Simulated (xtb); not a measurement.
Run report: C$_{2}$H$_{6}$AsNSi, energy and gradient calculation

System: C$_{2}$H$_{6}$AsNSi, SMILES N#CC([SiH3])[AsH2].
Method: GFN1-xTB (xtb 6.7.1).

The geometry comes from this level: GFN2-xTB.

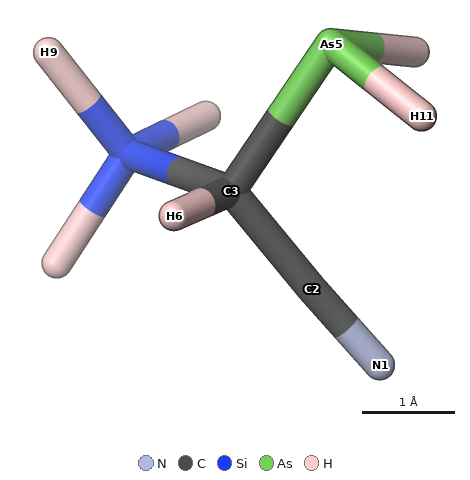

Figure 1. The input geometry (stick view, seen at a tilt; atoms are numbered from 1 in the order of the input). Bond lengths as drawn: As–C 2.01 Å, As–H 1.50 to 1.51 Å, C–C 1.42 Å, C–H 1.10 Å, C–N 1.15 Å, C–Si 1.92 Å and H–Si 1.46 to 1.47 Å.

Input file (in.coord)
```
$coord angs
     2.3551300    -0.5929600     0.9114200  N
     1.3977800    -0.0586300     0.5750300  C
     0.2045700     0.5564700     0.1177100  C
    -1.3401100    -0.3177200     0.8469700  Si
     0.1693400     0.4918100    -1.8904700  As
     0.2001400     1.6107300     0.4146300  H
    -1.3435200    -1.7126300     0.4000800  H
    -1.2724300    -0.2262000     2.3061900  H
    -2.5051900     0.4031000     0.3193800  H
     0.5019600    -0.9693400    -1.9603200  H
     1.6323400     0.8153700    -2.0406200  H
$end
```

Machine: 1 thread of Intel Xeon @ 2.50GHz (Skylake/Cascade Lake), 64 GiB of memory available, shared host.

Launched with:
```bash
xtb in.coord --grad --gfn 1 | tee in.out
```

Log
```
* xtb version 6.7.1
   ID    Z sym.   atoms
    1    7 N      1
    2    6 C      2, 3
    3   14 Si     4
    4   33 As     5
    5    1 H      6-11

           -------------------------------------------------
          |                Calculation Setup                |
           -------------------------------------------------

          program call               : xtb in.coord --grad --gfn 1
          coordinate file            : in.coord
          omp threads                :                     1

           -------------------------------------------------
          |                 G F N 1 - x T B                 |
           -------------------------------------------------

      * Hamiltonian:
        H0-scaling (s, p, d)           1.850000    2.250000    2.000000
        zeta-weighting                 0.000000
      * Dispersion:
        s8                             2.400000
        a1                             0.630000
        a2                             5.000000
        s9                             0.000000
      * Repulsion:
        kExp                           1.500000
        rExp                           1.000000
      * Coulomb:
        alpha                          2.000000
        third order                    atomic
        anisotropic                    false
      * Halogen bond correction:
        rad-scale                      1.300000
        damping                        0.440000

          ...................................................
          :                      SETUP                      :
          :.................................................:
          :  # basis functions                  44          :
          :  # atomic orbitals                  42          :
          :  # shells                           24          :
          :  # electrons                        28          :
          :  # halogen bonds                     0          :
          :  max. iterations                   250          :
          :  Hamiltonian                  GFN1-xTB          :
          :  restarted?                      false          :
          :  GBSA solvation                  false          :
          :  PC potential                    false          :
          :  electronic temp.          300.0000000     K    :
          :  accuracy                    1.0000000          :
          :  -> integral cutoff          0.2500000E+02      :
          :  -> integral neglect         0.1000000E-07      :
          :  -> SCF convergence          0.1000000E-05 Eh   :
          :  -> wf. convergence          0.2000000E-04 e    :
          :  Broyden damping             0.4000000          :
          :  net charge                          0          :
          :  unpaired electrons                  0          :
          ...................................................

 iter      E             dE          RMSdq      gap      omega  full diag
   1    -14.9794621 -0.149795E+02  0.671E+00    4.97       0.0  T
   2    -14.9863476 -0.688553E-02  0.398E+00    4.77       1.0  T
   3    -14.7800568  0.206291E+00  0.316E+00    4.11       1.0  T
   4    -15.0139179 -0.233861E+00  0.434E-01    5.17       1.0  T
   5    -15.0152052 -0.128730E-02  0.165E-01    5.17       1.0  T
   6    -15.0153802 -0.174951E-03  0.421E-02    5.17       1.0  T
   7    -15.0154227 -0.425557E-04  0.135E-02    5.18       2.2  T
   8    -15.0154265 -0.373446E-05  0.365E-03    5.18       8.3  T
   9    -15.0154266 -0.978766E-07  0.860E-04    5.18      35.1  T
  10    -15.0154266 -0.349943E-08  0.297E-04    5.18     101.7  T
  11    -15.0154266 -0.115752E-08  0.783E-05    5.18     385.3  T
  12    -15.0154266 -0.434941E-10  0.329E-05    5.18     916.9  T

   *** convergence criteria satisfied after 12 iterations ***

         #    Occupation            Energy/Eh            Energy/eV
      -------------------------------------------------------------
         1        2.0000           -0.7495315             -20.3958
       ...           ...                  ...                  ...
         8        2.0000           -0.4955543             -13.4847
         9        2.0000           -0.4856747             -13.2159
        10        2.0000           -0.4821468             -13.1199
        11        2.0000           -0.4771817             -12.9848
        12        2.0000           -0.4675057             -12.7215
        13        2.0000           -0.4449317             -12.1072
        14        2.0000           -0.4334395             -11.7945 (HOMO)
        15                         -0.2432341              -6.6187 (LUMO)
        16                         -0.2421397              -6.5890
        17                         -0.2188046              -5.9540
        18                         -0.1994530              -5.4274
        19                         -0.1875804              -5.1043
       ...                                ...                  ...
        42                          1.4444309              39.3050
      -------------------------------------------------------------
                  HL-Gap            0.1902054 Eh            5.1758 eV
             Fermi-level           -0.3383368 Eh           -9.2066 eV

 SCC (total)                   0 d,  0 h,  0 min,  0.026 sec
 SCC setup                      ...        0 min,  0.000 sec (  0.492%)
 Dispersion                     ...        0 min,  0.000 sec (  0.241%)
 classical contributions        ...        0 min,  0.000 sec (  0.094%)
 integral evaluation            ...        0 min,  0.006 sec ( 23.053%)
 iterations                     ...        0 min,  0.007 sec ( 28.893%)
 molecular gradient             ...        0 min,  0.012 sec ( 45.930%)
 printout                       ...        0 min,  0.000 sec (  1.226%)

         :::::::::::::::::::::::::::::::::::::::::::::::::::::
         ::                     SUMMARY                     ::
         :::::::::::::::::::::::::::::::::::::::::::::::::::::
         :: total energy             -14.830087644518 Eh    ::
         :: gradient norm              0.022667486803 Eh/a0 ::
         :: HOMO-LUMO gap              5.175751953267 eV    ::
         ::.................................................::
         :: SCC energy               -15.015426575938 Eh    ::
         :: -> electrostatic           0.024193109413 Eh    ::
         :: repulsion energy           0.190192000142 Eh    ::
         :: dispersion energy         -0.004853068723 Eh    ::
         :: halogen bond corr.         0.000000000000 Eh    ::
         :: add. restraining           0.000000000000 Eh    ::
         :: total charge              -0.000000000000 e     ::
         :::::::::::::::::::::::::::::::::::::::::::::::::::::

           -------------------------------------------------
          |                Property Printout                |
           -------------------------------------------------

    * Orbital Energies and Occupations

         #    Occupation            Energy/Eh            Energy/eV
      -------------------------------------------------------------
         1        2.0000           -0.7495315             -20.3958
         2        2.0000           -0.7334086             -19.9571
         3        2.0000           -0.6609452             -17.9852
         4        2.0000           -0.6232190             -16.9587
         5        2.0000           -0.5659947             -15.4015
         6        2.0000           -0.5215086             -14.1910
         7        2.0000           -0.5098219             -13.8730
         8        2.0000           -0.4955543             -13.4847
         9        2.0000           -0.4856747             -13.2159
        10        2.0000           -0.4821468             -13.1199
        11        2.0000           -0.4771817             -12.9848
        12        2.0000           -0.4675057             -12.7215
        13        2.0000           -0.4449317             -12.1072
        14        2.0000           -0.4334395             -11.7945 (HOMO)
        15                         -0.2432341              -6.6187 (LUMO)
        16                         -0.2421397              -6.5890
        17                         -0.2188046              -5.9540
        18                         -0.1994530              -5.4274
        19                         -0.1875804              -5.1043
        20                         -0.1718992              -4.6776
        21                         -0.1635409              -4.4502
        22                         -0.1195506              -3.2531
        23                         -0.1123720              -3.0578
        24                         -0.0940874              -2.5602
        25                         -0.0895731              -2.4374
       ...                                ...                  ...
        42                          1.4444309              39.3050
      -------------------------------------------------------------
                  HL-Gap            0.1902054 Eh            5.1758 eV
             Fermi-level           -0.3383368 Eh           -9.2066 eV

  Mulliken/CM5 charges         n(s)   n(p)   n(d)
     1N    -0.34474 -0.47223   1.667  3.678  0.000
     2C     0.21316  0.33255   1.065  2.721  0.000
     3C    -0.15601 -0.16469   1.079  3.077  0.000
     4Si    0.27405 -0.02197   1.321  1.877  0.529
     5As    0.11138 -0.02196   1.822  3.011  0.056
     6H     0.06925  0.13255   0.931  0.000  0.000
     7H    -0.06204  0.02315   1.062  0.000  0.000
     8H    -0.05786  0.02720   1.058  0.000  0.000
     9H    -0.07099  0.01329   1.071  0.000  0.000
    10H     0.01184  0.07661   0.988  0.000  0.000
    11H     0.01196  0.07549   0.988  0.000  0.000

Wiberg/Mayer (AO) data.
largest (>0.10) Wiberg bond orders for each atom

 ---------------------------------------------------------------------------
     #   Z sym  total        # sym  WBO       # sym  WBO       # sym  WBO
 ---------------------------------------------------------------------------
     1   7 N    2.999 --     2 C    2.773
     2   6 C    3.960 --     1 N    2.773     3 C    1.082
     3   6 C    3.956 --     2 C    1.082     4 Si   0.980     6 H    0.907
                             5 As   0.868
     4  14 Si   4.034 --     3 C    0.980     7 H    0.935     9 H    0.934
                             8 H    0.930
     5  33 As   2.991 --    10 H    0.980    11 H    0.977     3 C    0.868
     6   1 H    0.999 --     3 C    0.907
     7   1 H    0.990 --     4 Si   0.935
     8   1 H    0.992 --     4 Si   0.930
     9   1 H    0.990 --     4 Si   0.934
    10   1 H    1.003 --     5 As   0.980
    11   1 H    1.005 --     5 As   0.977
 ---------------------------------------------------------------------------

Topologies differ in total number of bonds
Writing topology from bond orders to xtbtopo.mol

 dipole moment from electron density (au)
     X       Y       Z
  -1.1413   0.6512  -0.3261  total (Debye):    3.441

           -------------------------------------------------
          | TOTAL ENERGY              -14.830087644518 Eh   |
          | GRADIENT NORM               0.022667486803 Eh/α |
          | HOMO-LUMO GAP               5.175751953267 eV   |
           -------------------------------------------------

------------------------------------------------------------------------
------------------------------------------------------------------------
 total:
 *  cpu-time:     0 d,  0 h,  0 min,  0.039 sec
 * ratio c/w:     1.000 speedup
 SCF:
 *  cpu-time:     0 d,  0 h,  0 min,  0.026 sec
 * ratio c/w:     0.999 speedup
```

Standard error
```
normal termination of xtb
```

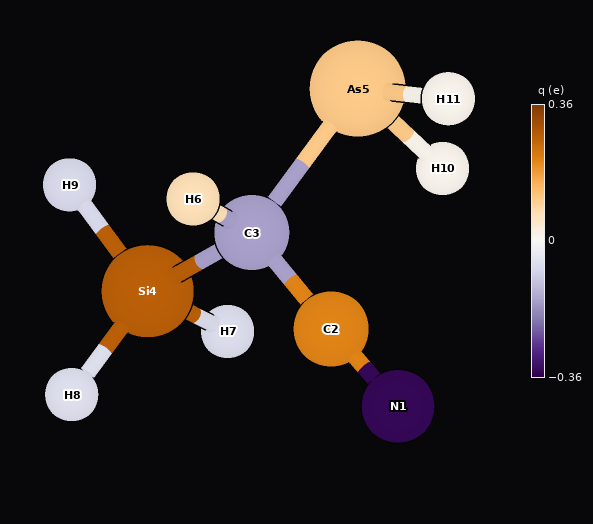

Figure 2. Mulliken charges, as the colour of each atom (ball-and-stick view, seen at a tilt; atoms are numbered from 1 in the order of the input). By element: N −0.34, C −0.16 to +0.21, Si +0.27, As +0.11 and H −0.07 to +0.07 e.

Summary

| quantity | value |
| --- | --- |
| outcome | converged |
| electrons treated | 28 |
| total energy | −14.830088 hartree |
| dispersion energy | −0.004853 hartree |
| basis functions | 44 |
| largest force | 0.725 eV/Å |
| HOMO | −11.79 eV |
| LUMO | −6.62 eV |
| dipole moment | 3.44 D |
| peak memory | 0.069 GiB |
